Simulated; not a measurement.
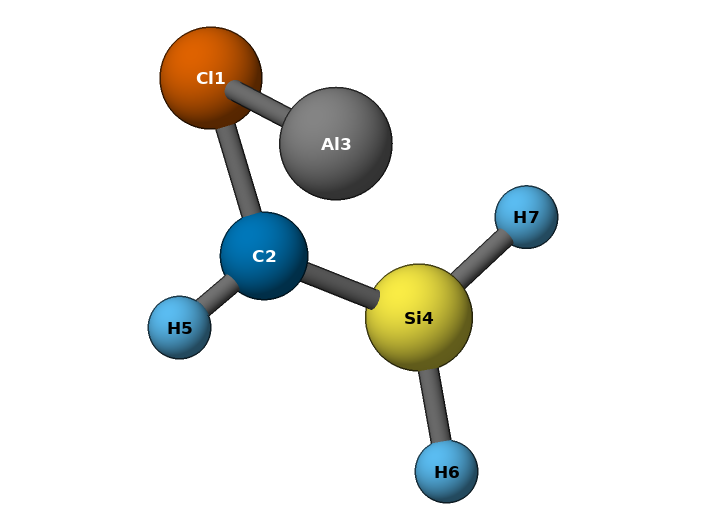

The questions are on Mulliken charges. Charge +1, singlet. The computed structure is the end point of a PBE0-D4/def2-TZVP optimisation. No frequency run is at hand to confirm it as a minimum. Level of theory: RKS PBE0-D4/def2-TZVP.

Give the Mulliken charges atom by atom.

```tsv
atom	value (e)
Cl1	0.07
C2	−0.32
Al3	0.51
Si4	0.30
H5	0.23
H6	0.10
H7	0.10
```

Mulliken values depend strongly on the basis set and can even reverse the polarity of a bond.

The PBE0-D4/def2-TZVP run behind this (7 atoms in its input) took 38 s (wall time) on 2 threads of Arm Neoverse V2. The host was shared, and the program was a development build.
